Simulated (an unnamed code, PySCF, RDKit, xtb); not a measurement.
**C4H5BrF2O: which of the isomers drawn lies lowest?**

Which of a sample of isomers of C4H5BrF2O is the most stable in the gas at 298.15 K, and what are its properties? The sample is small against all isomers, and the most stable one of this formula need not be in it.

The funnel: GFN2-xTB relaxations, single points with a density functional, relaxations at PBE0-D3(BJ)/def2-SVP, harmonic vibrations (at GFN2-xTB), and a last energy at a higher level. All values are calculated.

### Step 1. Possible bonding patterns

Isomers were taken from a list of plausible structures; this is a sample, not all of them. That gives 14 candidates.

```csv
label,SMILES,spin
c013,F[C@@H]1OCC[C@@]1(F)Br,singlet
c150,FC(F)(Br)C1COC1,singlet
c193,F[C@@H]1C[C@](F)(Br)CO1,singlet
c210,CO/C=C(/Br)C(F)F,singlet
c432,F[C@@H]1OCC[C@]1(F)Br,singlet
c481,O=C(CCBr)C(F)F,singlet
c492,O=C[C@H](CBr)C(F)F,singlet
c522,FC[C@@]1([C@@H](F)Br)CO1,singlet
c711,CC1(Br)[C@@H](F)O[C@@H]1F,singlet
c740,FC[C@@]1([C@H](F)Br)CO1,singlet
c851,FC(F)=COCCBr,singlet
c938,FC(F)OC/C=C\Br,singlet
c961,CO/C=C(\Br)C(F)F,singlet
c975,C[C@](F)(CF)C(=O)Br,singlet
```

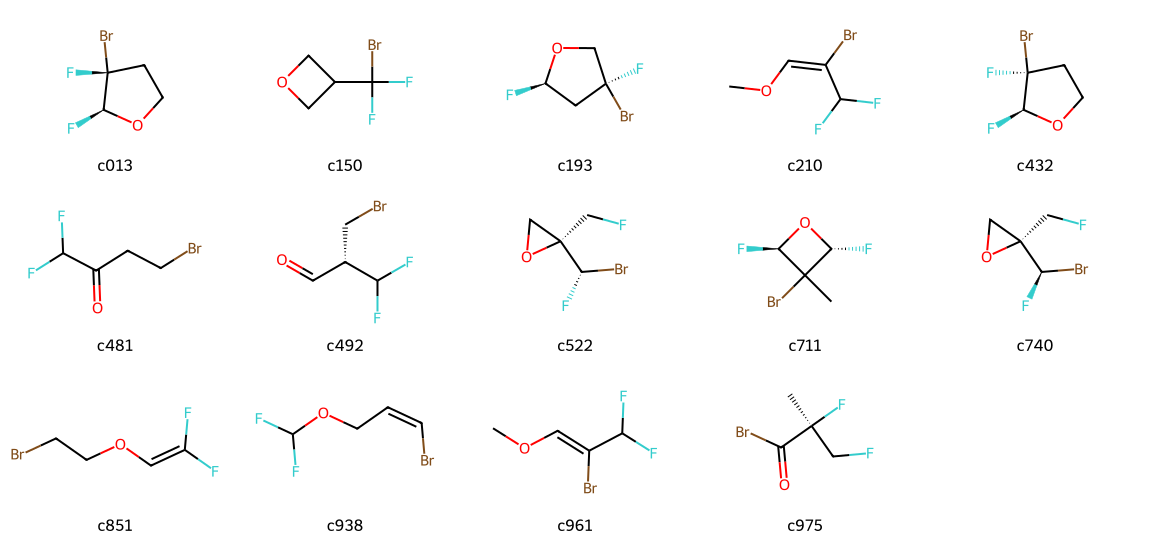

Structural formulas of the candidates.

Candidates are built by distance geometry, with a force field where one applies, in up to four conformers (letters a to d).

### Step 2. Cheap relaxation of all starts

All 41 starts are relaxed the same way. One of them, c961a (taken from a list of plausible isomers, embedded by distance geometry and MMFF94), in full:

Input file start.xyz:

```xyz
13
c961a
C      2.743217     0.779046     1.345867
C      0.772209    -0.360164     0.927902
C     -0.147075    -0.934690     0.054440
C     -1.597603    -1.002618     0.344451
Br     0.421735    -1.853331    -1.499062
F     -2.282581    -0.265760    -0.534443
F     -1.874091    -0.458010     1.618875
O      2.108639    -0.299315     0.646893
H      3.807443     0.771252     1.026945
H      2.338430     1.749889     0.989614
H      2.721224     0.675034     2.416112
H      0.455331     0.130009     1.803828
H     -1.951764    -2.042893     0.366235
```

Command:

```
$ xtb start.xyz --gfn 2 --opt
```

Log, cut to the lines that bear on the results:

```text
* xtb version 6.7.1
[...]
          :  # basis functions                  43          :
[...]
          :  # electrons                        48          :
[...]
          :  Hamiltonian                  GFN2-xTB          :
[...]
          :  net charge                          0          :
          :  unpaired electrons                  0          :
[...]
   *** convergence criteria satisfied after 14 iterations ***
[...]
   *** GEOMETRY OPTIMIZATION CONVERGED AFTER 31 ITERATIONS ***
[...]
   *** convergence criteria satisfied after 3 iterations ***
[...]
         ::                     SUMMARY                     ::
         :::::::::::::::::::::::::::::::::::::::::::::::::::::
         :: total energy             -28.698312092207 Eh    ::
         :: gradient norm              0.000678511939 Eh/a0 ::
         :: HOMO-LUMO gap              4.030944115361 eV    ::
         ::.................................................::
         :: SCC energy               -28.891599847240 Eh    ::
         :: -> isotropic ES            0.041635233247 Eh    ::
         :: -> anisotropic ES          0.000970976960 Eh    ::
         :: -> anisotropic XC         -0.011576149449 Eh    ::
         :: -> dispersion             -0.008705296673 Eh    ::
         :: repulsion energy           0.193287755033 Eh    ::
         :: add. restraining           0.000000000000 Eh    ::
         :: total charge              -0.000000000000 e     ::
         :::::::::::::::::::::::::::::::::::::::::::::::::::::
[...]
        24        2.0000           -0.4062901             -11.0557 (HOMO)
        25                         -0.2581556              -7.0248 (LUMO)
[...]
          | TOTAL ENERGY              -28.698312092207 Eh   |
          | GRADIENT NORM               0.000678511939 Eh/α |
          | HOMO-LUMO GAP               4.030944115361 eV   |
           -------------------------------------------------
[...]
```

### Step 3. Distinct minima at GFN2-xTB

41 of the 41 relaxations converged; 3 ended on a minimum already found. 38 distinct structures remain, the lowest 22 here:

```csv
label,start,SMILES after,spin,energy (kcal/mol)
c193b,drawn,F[C@@H]1C[C@](F)(Br)CO1,singlet,0.0
c432b,drawn,F[C@@H]1OCC[C@]1(F)Br,singlet,2.8
c432a,drawn,F[C@@H]1OCC[C@]1(F)Br,singlet,2.9
c013a,drawn,F[C@@H]1OCC[C@@]1(F)Br,singlet,2.9
c975c,drawn,C[C@](F)(CF)C(=O)Br,singlet,13.3
c975b,drawn,C[C@](F)(CF)C(=O)Br,singlet,13.8
c975d,drawn,C[C@](F)(CF)C(=O)Br,singlet,13.9
c975a,drawn,C[C@](F)(CF)C(=O)Br,singlet,14.7
c711b,drawn,CC1(Br)[C@@H](F)O[C@@H]1F,singlet,15.4
c481a,drawn,O=C(CCBr)C(F)F,singlet,19.1
c481b,drawn,O=C(CCBr)C(F)F,singlet,19.9
c481c,drawn,O=C(CCBr)C(F)F,singlet,20.6
c492a,drawn,O=C[C@H](CBr)C(F)F,singlet,21.0
c481d,drawn,O=C(CCBr)C(F)F,singlet,21.2
c492c,drawn,O=C[C@H](CBr)C(F)F,singlet,21.2
c492d,drawn,O=C[C@H](CBr)C(F)F,singlet,23.5
c938a,drawn,FC(F)OC/C=C\Br,singlet,23.7
c938b,drawn,FC(F)OC/C=C\Br,singlet,24.0
c150a,drawn,FC(F)(Br)C1COC1,singlet,24.6
c150b,drawn,FC(F)(Br)C1COC1,singlet,25.2
c961a,drawn,CO/C=C(\Br)C(F)F,singlet,25.4
c938c,drawn,FC(F)OC/C=C\Br,singlet,25.6
```

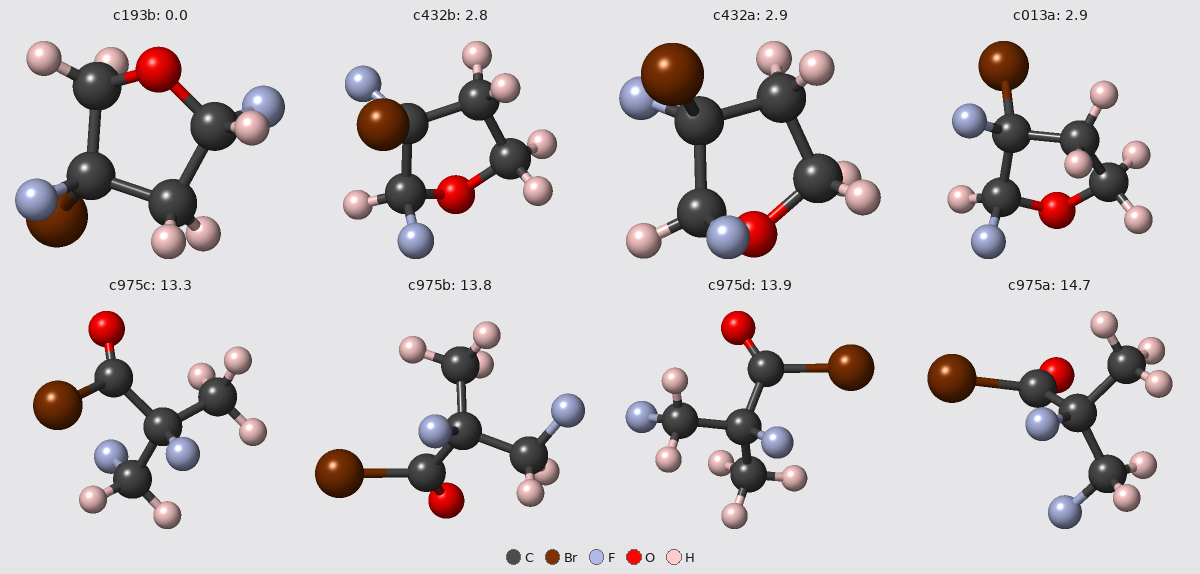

The 8 lowest minima that did not fall apart, with their GFN2-xTB energies in kcal/mol.

### Step 4. Single points on the low minima

A choice of the minima (the low ones first, few conformers of a pattern, up to a cap) and the lowest that fell apart get a single point at r2SCAN-D4/def2-SVP on the tight-binding geometry, and one at HF/STO-3G for comparison. The lowest singlets are also tried as triplets at the same geometry (label ending in t). Within 30 kcal/mol but not screened, among others: c975d, c975a, c481c, c481d, c492d, c938c, c961b, c210b, c210a, c522a and 8 more. The first, c193b:

Input file input.yaml:

```yaml
crystal:
  periodic: [false, false, false]
  atoms:
    - symbol: C
      position_ang: [-0.298817, 0.729416, 1.174160]
    - symbol: C
      position_ang: [0.631140, 0.541848, -0.034686]
    - symbol: C
      position_ang: [1.380563, -0.746021, 0.312585]
    - symbol: C
      position_ang: [0.706149, -1.241167, 1.598033]
    - symbol: Br
      position_ang: [1.330769, -2.092343, -1.105962]
    - symbol: F
      position_ang: [-1.573765, 0.331837, 0.809082]
    - symbol: F
      position_ang: [2.698442, -0.486220, 0.535300]
    - symbol: O
      position_ang: [0.165810, -0.073778, 2.187061]
    - symbol: H
      position_ang: [-0.395582, 1.755564, 1.540297]
    - symbol: H
      position_ang: [0.048371, 0.453788, -0.950753]
    - symbol: H
      position_ang: [1.336121, 1.367116, -0.128507]
    - symbol: H
      position_ang: [-0.086239, -1.961189, 1.364966]
    - symbol: H
      position_ang: [1.418340, -1.679268, 2.296941]
basis:
  gaussian: {orbitals: def2-SVP}
hamiltonian: {xc: {name: r2SCAN}, dispersion: d4}
scf: {lower_state_search: off}
```

Command:

```
$ dft run input.yaml --threads 4 --pin off --max-ram 7830MiB --events-out events.jsonl --progress --plain --runs-dir runs
```

Log, cut to the lines that bear on the results:

```text
Warning: RAYON_NUM_THREADS=4 ignored (pool sized by the plan → 4); use --threads N
Functional definition: r2SCAN
  name "r2SCAN"
[...]
1706 factors; their error is unknown
[...]
mean field -81733.02224269 eV, -3003.6331667867 hartree, gradient 4.3e-6 eV, S^2 0.000000; 0 other end points of the search recorded, 0 dependent functions left out
reference -81733.02225133 eV, -3003.6331671043 hartree; 45, 45 occupied and 110, 110 virtual orbitals, 1706 factors
Total energy: -81733.11045506 eV, -3003.6364085315 hartree
Checks for a lower state left out: stability, starts, cluster_reference, orbital_swaps, neighbouring_geometries, increment
```

It took 2.1 s on 4 threads of Arm Neoverse V1, shared host; peak memory 0.23 GiB.

Relative energies in kcal/mol, each column from its lowest structure that stays in one piece:

```csv
label,SMILES,spin,GFN2-xTB,HF/STO-3G,r2SCAN-D4/def2-SVP
c975c,C[C@](F)(CF)C(=O)Br,singlet,13.3,28.0,0.0
c975b,C[C@](F)(CF)C(=O)Br,singlet,13.8,27.7,0.1
c013a,F[C@@H]1OCC[C@@]1(F)Br,singlet,2.9,3.8,3.0
c193b,F[C@@H]1C[C@](F)(Br)CO1,singlet,0.0,0.0,3.1
c481a,O=C(CCBr)C(F)F,singlet,19.1,30.0,3.8
c481b,O=C(CCBr)C(F)F,singlet,19.9,30.7,4.2
c492a,O=C[C@H](CBr)C(F)F,singlet,21.0,33.1,4.8
c432a,F[C@@H]1OCC[C@]1(F)Br,singlet,2.9,1.6,5.1
c432b,F[C@@H]1OCC[C@]1(F)Br,singlet,2.8,1.4,5.5
c492c,O=C[C@H](CBr)C(F)F,singlet,21.2,33.8,6.1
c711b,CC1(Br)[C@@H](F)O[C@@H]1F,singlet,15.4,17.2,12.3
c938a,FC(F)OC/C=C\Br,singlet,23.7,42.3,17.0
c938b,FC(F)OC/C=C\Br,singlet,24.0,42.3,17.5
c150a,FC(F)(Br)C1COC1,singlet,24.6,21.0,24.4
c150b,FC(F)(Br)C1COC1,singlet,25.2,22.0,25.6
c961a,CO/C=C(\Br)C(F)F,singlet,25.4,46.7,26.4
c975ct,C[C@](F)(CF)C(=O)Br,triplet,–,–,93.5
c013at,F[C@@H]1OCC[C@@]1(F)Br,triplet,–,–,129.6
```

Measured from c975c, GFN2-xTB misplaces c193b by 16 kcal/mol against r2SCAN-D4/def2-SVP, so minima dropped on its energies alone could hide the lowest isomer.

### Step 5. Relaxing the best candidates

6 candidates are relaxed at PBE0-D3(BJ)/def2-SVP (chosen among the lowest in one piece, one conformer a pattern). The first, c975c:

Input file input.yaml:

```yaml
crystal:
  periodic: [false, false, false]
  atoms:
    - {symbol: C, position_ang: [1.230045, -0.469675, 2.038785]}
    - {symbol: C, position_ang: [0.330850, -0.530134, 0.813261]}
    - {symbol: C, position_ang: [1.127361, -0.494204, -0.505179]}
    - {symbol: C, position_ang: [-0.664392, 0.622544, 0.825873]}
    - {symbol: Br, position_ang: [-2.193769, 0.285201, -0.322508]}
    - {symbol: F, position_ang: [-0.369160, -1.719777, 0.803430]}
    - {symbol: F, position_ang: [1.855841, 0.653760, -0.585318]}
    - {symbol: O, position_ang: [-0.571604, 1.641006, 1.412836]}
    - {symbol: H, position_ang: [0.628687, -0.506753, 2.943943]}
    - {symbol: H, position_ang: [1.796718, 0.457197, 2.023489]}
    - {symbol: H, position_ang: [1.912177, -1.316149, 2.031233]}
    - {symbol: H, position_ang: [1.823274, -1.338907, -0.532745]}
    - {symbol: H, position_ang: [0.452681, -0.532385, -1.367641]}
basis:
  gaussian: {orbitals: def2-SVP}
hamiltonian: {xc: {name: PBE0}, dispersion: d3bj}
relax: {f_tol: 0.006}
scf: {lower_state_search: "off"}
```

Command:

```
$ dft run input.yaml --threads 4 --pin off --max-ram 7830MiB --events-out events.jsonl --progress --plain --runs-dir runs
```

Log, cut to the lines that bear on the results:

```text
Warning: RAYON_NUM_THREADS=4 ignored (pool sized by the plan → 4); use --threads N
[...]
Functional definition: PBE0
  name "PBE0"
[...]
1693 factors; integrals over basis functions are off by at most 2.6e-4 eV
[...]
mean field -81718.76208109 eV, -3003.1091155135 hartree, gradient 7.7e-6 eV, S^2 0.000000; 0 other end points of the search recorded, 0 dependent functions left out
[...]
Atom 9 at     1.784626     0.465468     2.028691 Å, force    -0.000273    -0.000085    -0.000142 eV/Å
Atom 10 at     1.906980    -1.322623     2.027932 Å, force    -0.000260     0.000291    -0.000040 eV/Å
Atom 11 at     1.827319    -1.347577    -0.515794 Å, force    -0.000317     0.000465     0.000059 eV/Å
Atom 12 at     0.455967    -0.549003    -1.361626 Å, force     0.000219     0.000086     0.000017 eV/Å
Dipole moment:     0.317533    -0.383155     0.026266 e Å
Checks for a lower state left out: stability, starts, cluster_reference, orbital_swaps, neighbouring_geometries, increment
```

It took 41 s on 4 threads of Arm Neoverse V1, shared host; peak memory 0.45 GiB.

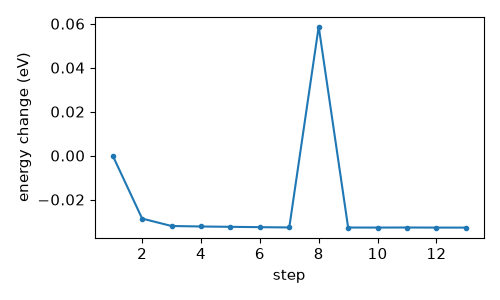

Energy along the run, all evaluated steps.

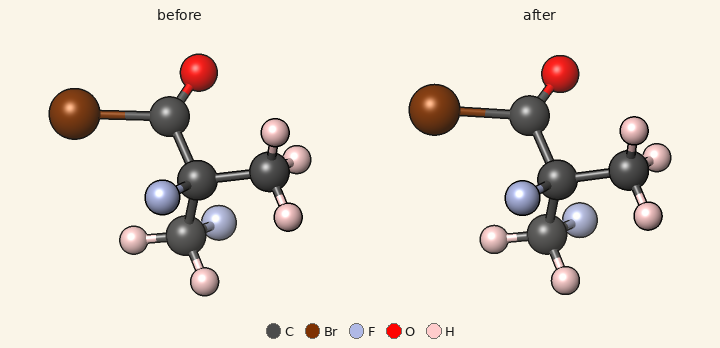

Before and after, at one scale.

After the run. Bond lengths: C1–C2 1.510 Å, C2–C3 1.529 Å, C2–C4 1.536 Å, C4–Br5 1.949 Å, C2–F6 1.370 Å, C3–F7 1.363 Å, C4–O8 1.179 Å, C1–H9 1.098 Å, C1–H10 1.097 Å, C1–H11 1.099 Å, C3–H12 1.103 Å, C3–H13 1.102 Å. Some angles: C1–C2–C3 112.9°, C1–C2–C4 109.7°, C1–C2–F6 110.1°, C3–C2–C4 108.9°, C3–C2–F6 105.8°, C4–C2–F6 109.4°, C2–C3–F7 110.0°, C2–C4–Br5 112.9°, C2–C4–O8 125.3°, Br5–C4–O8 121.7°.

### Step 6. After refinement

```csv
label,spin,r2SCAN-D4/def2-SVP (kcal/mol),"PBE0-D3(BJ)/def2-SVP, relaxed (kcal/mol)",time
c193b,singlet,3.1,0.0,35 s
c013a,singlet,3.0,0.5,25 s
c432a,singlet,5.1,0.7,50 s
c975c,singlet,0.0,0.8,41 s
c481a,singlet,3.8,2.2,17 s
c492a,singlet,4.8,2.7,28 s
```

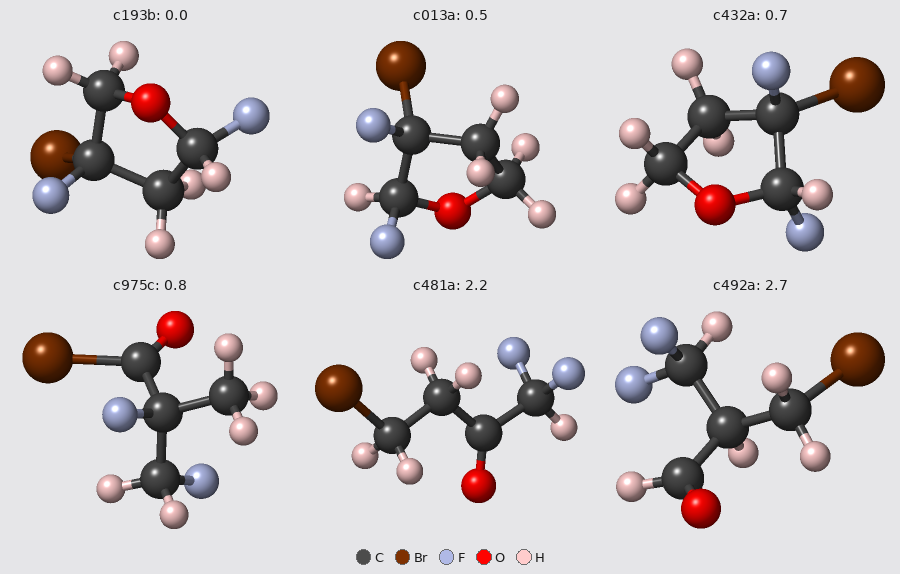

The relaxed structures, with energies at PBE0-D3(BJ)/def2-SVP in kcal/mol.

### Step 7. Harmonic analysis of the finalists

The lowest few in one piece go on as finalists (c492a drops out). In this search the thermal terms come from GFN2-xTB at its own nearest minimum. The first, c193b:

Input file start.xyz:

```xyz
13
c193b
C     -0.243582     0.770975     1.209588
C      0.551118     0.464873    -0.067642
C      1.412487    -0.718462     0.344273
C      0.658094    -1.285295     1.536314
Br     1.678945    -2.036127    -1.059142
F     -1.580391     0.595688     0.949505
F      2.631815    -0.279268     0.748378
O      0.173119    -0.124176     2.173658
H     -0.121256     1.788807     1.608805
H     -0.147684     0.199677    -0.869996
H      1.187245     1.295112    -0.399592
H     -0.160108    -1.944996     1.202186
H      1.321502    -1.827225     2.222183
```

Command:

```
$ xtb start.xyz --gfn 2 --ohess tight
```

Log, cut to the lines that bear on the results:

```text
[...]
         ::                     SUMMARY                     ::
         :::::::::::::::::::::::::::::::::::::::::::::::::::::
         :: total energy             -28.738728650163 Eh    ::
         :: gradient norm              0.000298054220 Eh/a0 ::
         :: HOMO-LUMO gap              4.901480859280 eV    ::
         ::.................................................::
         :: SCC energy               -28.898224954199 Eh    ::
         :: -> isotropic ES            0.050279132135 Eh    ::
         :: -> anisotropic ES          0.001619573598 Eh    ::
         :: -> anisotropic XC         -0.011740164105 Eh    ::
         :: -> dispersion             -0.009561677860 Eh    ::
         :: repulsion energy           0.159496304036 Eh    ::
         :: add. restraining           0.000000000000 Eh    ::
         :: total charge              -0.000000000000 e     ::
         :::::::::::::::::::::::::::::::::::::::::::::::::::::
[...]
          | TOTAL ENERGY              -28.738728650234 Eh   |
          | TOTAL ENTHALPY            -28.642713200416 Eh   |
          | TOTAL FREE ENERGY         -28.684679705488 Eh   |
          | GRADIENT NORM               0.000297925166 Eh/α |
[...]
```

### Step 8. Zero-point energy and free-energy terms

As xtb prints them, at 298.15 K, with its own treatment of low modes:

```csv
label,SMILES,spin,lowest mode (cm⁻¹),zero-point (kcal/mol),G − E (kcal/mol)
c193b,F[C@@H]1C[C@](F)(Br)CO1,singlet,39,54.9,33.9
c013a,F[C@@H]1OCC[C@@]1(F)Br,singlet,76,54.8,33.6
c432a,F[C@@H]1OCC[C@]1(F)Br,singlet,34,54.9,33.9
c975c,C[C@](F)(CF)C(=O)Br,singlet,37,53.3,31.1
c481a,O=C(CCBr)C(F)F,singlet,35,53.4,30.5
```

### Step 9. Last filter: a higher level

Each finalist gets a single point at CCSD(T)/def2-SVP + MP2/def2-TZVPP - MP2/def2-SVP.

c193b, CCSD(T)/def2-SVP:

Input file input.yaml:

```yaml
crystal:
  periodic: [false, false, false]
  atoms:
    - {symbol: C, position_ang: [-0.243582, 0.770975, 1.209588]}
    - {symbol: C, position_ang: [0.551118, 0.464873, -0.067642]}
    - {symbol: C, position_ang: [1.412487, -0.718462, 0.344273]}
    - {symbol: C, position_ang: [0.658094, -1.285295, 1.536314]}
    - {symbol: Br, position_ang: [1.678945, -2.036127, -1.059142]}
    - {symbol: F, position_ang: [-1.580391, 0.595688, 0.949505]}
    - {symbol: F, position_ang: [2.631815, -0.279268, 0.748378]}
    - {symbol: O, position_ang: [0.173119, -0.124176, 2.173658]}
    - {symbol: H, position_ang: [-0.121256, 1.788807, 1.608805]}
    - {symbol: H, position_ang: [-0.147684, 0.199677, -0.869996]}
    - {symbol: H, position_ang: [1.187245, 1.295112, -0.399592]}
    - {symbol: H, position_ang: [-0.160108, -1.944996, 1.202186]}
    - {symbol: H, position_ang: [1.321502, -1.827225, 2.222183]}
basis:
  gaussian:
    orbitals: def2-SVP
correlation:
  method: ccsd_t
  frozen_orbitals: {F: 1, O: 1, C: 1, Br: 9, H: 0}
```

Command:

```
$ dft run input.yaml --threads 4 --pin off --max-ram 7830MiB --events-out events.jsonl --progress --plain --runs-dir runs
```

Log, cut to the lines that bear on the results:

```text
Warning: RAYON_NUM_THREADS=4 ignored (pool sized by the plan → 4); use --threads N
Functional definition: HF
  name "HF"
[...]
1531 factors; integrals over basis functions are off by at most 1.5e-3 eV
[...]
mean field -81630.76915887 eV, -2999.8754352659 hartree, gradient 1.9e-6 eV, S^2 0.000000; 0 other end points of the search recorded, 0 dependent functions left out
16 core orbitals not correlated: weight in the atoms' cores, before any rotation towards them, 1.000 or more for the frozen orbitals, at most 0.000 for the correlated occupied ones
reference -81630.76915887 eV, -2999.8754352659 hartree; 29, 29 occupied and 110, 110 virtual orbitals, 1531 factors
second order -35.83047057 eV of doubles, -0.00000000 eV of singles
cycle   1  -36.02004836 eV  change   -1.9e-1 eV  update   1.2e-1
[...]
cycle   9  -36.99019826 eV  change   -1.0e-5 eV  update   3.1e-5
perturbative correction -0.99407094 eV, -0.0365314332 hartree
Total energy: -81668.75342807 eV, -3001.2713314122 hartree
```

Wall time 68 s (4 threads of Arm Neoverse V1, shared host); peak memory 1.7 GiB.

### Step 10. c193b at MP2/def2-TZVPP

Edit input.yaml of step 9 so:

```diff
@@ -1 +1,3 @@
+basis:
+  gaussian: {orbitals: def2-TZVPP}
 crystal:
@@ -16,7 +18,3 @@
     - {symbol: H, position_ang: [1.321502, -1.827225, 2.222183]}
-basis:
-  gaussian:
-    orbitals: def2-SVP
-correlation:
-  method: ccsd_t
-  frozen_orbitals: {F: 1, O: 1, C: 1, Br: 9, H: 0}
+correlation: {method: mp2, frozen_orbitals: {F: 1, O: 1, C: 1, Br: 9, H: 0}}
+total_charge: 0
```

Command:

```
$ dft run input.yaml --threads 4 --pin off --max-ram 7830MiB --events-out events.jsonl --progress --plain --runs-dir runs
```

Log, cut to the lines that bear on the results:

```text
Warning: RAYON_NUM_THREADS=4 ignored (pool sized by the plan → 4); use --threads N
[... 2 set-up lines as earlier in the session ...]
[...]
2125 factors; integrals over basis functions are off by at most 9.6e-4 eV
[...]
mean field -81653.39126421 eV, -3000.7067823032 hartree, gradient 2.0e-6 eV, S^2 0.000000; 0 other end points of the search recorded, 0 dependent functions left out
16 core orbitals not correlated: weight in the atoms' cores, before any rotation towards them, 1.000 or more for the frozen orbitals, at most 0.000 for the correlated occupied ones
reference -81653.39126421 eV, -3000.7067823032 hartree; 29, 29 occupied and 290, 290 virtual orbitals, 2125 factors
second order -45.22584820 eV of doubles, -0.00000000 eV of singles
Total energy: -81698.61711240 eV, -3002.3688015692 hartree
```

Run time: 11 s. Hardware: 4 threads of Arm Neoverse V1, shared host; peak memory 1.4 GiB.

(Continued in part 2 of 2.)
